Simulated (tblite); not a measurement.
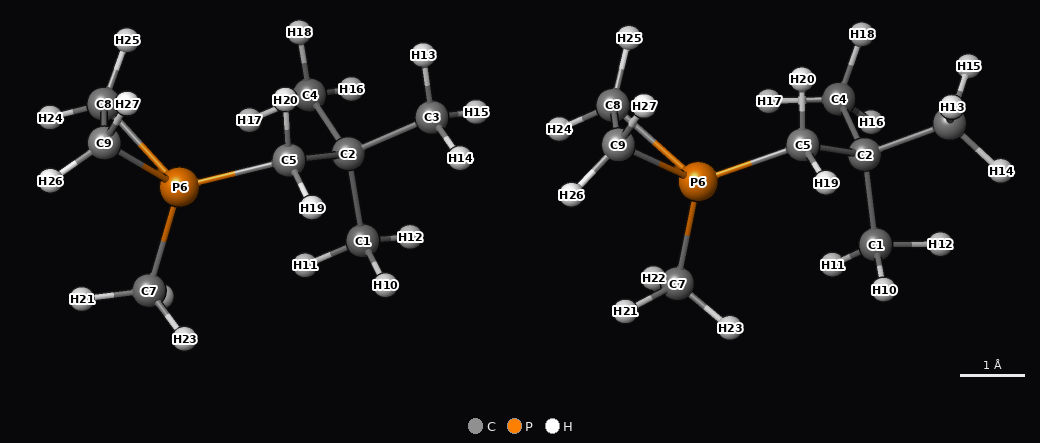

Two geometries of C8H18P (charge +1), drawn at one scale. One is the start of a relaxation, the other its converged end. Style: ball-and-stick. Shown from a free direction.

The calculation used GFN2-xTB geometry optimisation, gas phase (tblite 0.8.0). 

**Which of the two is the end point?**

The left one is the relaxed one. The largest move after the best rigid fit is that of H13, 1.04 Å. By element the largest moves are H 1.04 Å, C 0.27 Å, P 0.09 Å. Among the contacts that change: C1–H12 1.141 → 1.087 Å, C3–H15 1.129 → 1.086 Å, C2–C5 1.497 → 1.540 Å, P6–C9 1.840 → 1.801 Å. Bond angles that change, for instance: H10–C1–H11 115.6° → 108.9°, C2–C1–H12 103.5° → 109.9°, P6–C9–H26 112.1° → 118.5°. Groups turn about C2–C3 by about 65°, P6–C7 by about 30°, C2–C4 by about 25°. Over 135 geometry steps the energy falls by 21.1 kcal/mol.

Time and hardware: the GFN2-xTB geometry optimisation behind this (27 atoms in its input) took 2.4 s of wall time on one thread of Intel Xeon Platinum 8259CL, with a peak memory of 0.18 GiB. The host was shared with other jobs.
